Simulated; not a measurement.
# Stretching a chain: linear Al chain

Runs of a linear Al chain, by PBE; each point is a run of its own.

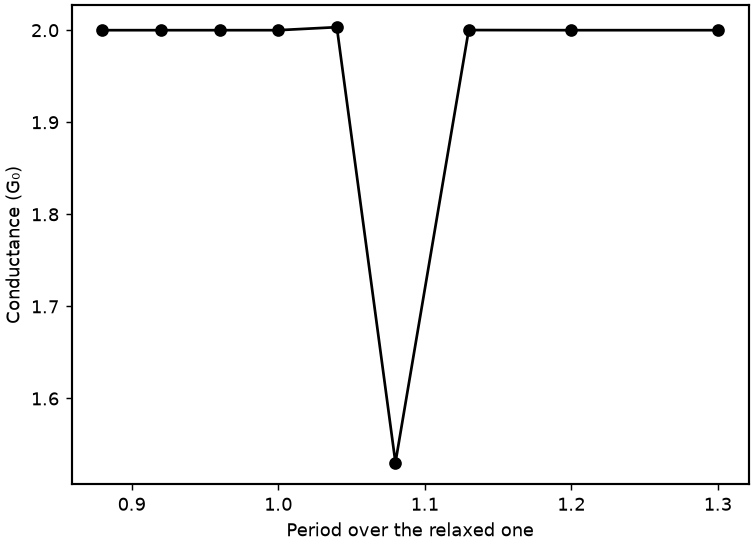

At the relaxed period the conductance is 2.00 G₀; squeezed to 0.88 of it the chain has 2.00 and drawn out to 1.30 it has 2.00. The sizes of the chain's magnetic moments add up to 0.0 μB a cell at 0.88 and 0.6 at 1.3. They change most between 1.04 and 1.08, from 0.0 to 1.0 μB, where the conductance goes from 2.00 to 1.53 G₀; runs started from other moments may change elsewhere. The atoms stay evenly spaced along the axis here, where a real chain might bend, pair up or break. The values count the open channels of a perfect chain, without contacts. Thermal smearing or an odd number of channels over both spins keeps some of them from being whole numbers.

Unless a measurement is named, the values are calculated.

Wall times in the study that this comes from, which may hold more runs than are used here (SCF and transmission, PBE, spin-polarised, Al, 1 atom, cutoff 420 eV), all on 4 threads of Arm Neoverse V1, shared host:

| k-mesh | wall time |
| --- | --- |
| 1×1×38 | 12 s |
| 1×1×37 | 12 s |
| 1×1×35 | 11 s |
| 1×1×34 | 11 s |
| 1×1×32 | 15 s |
| 1×1×31 | 14 s |
| 1×1×30 | 13 s |
| 1×1×28 | 9.7 s |
| 1×1×26 | 10 s |
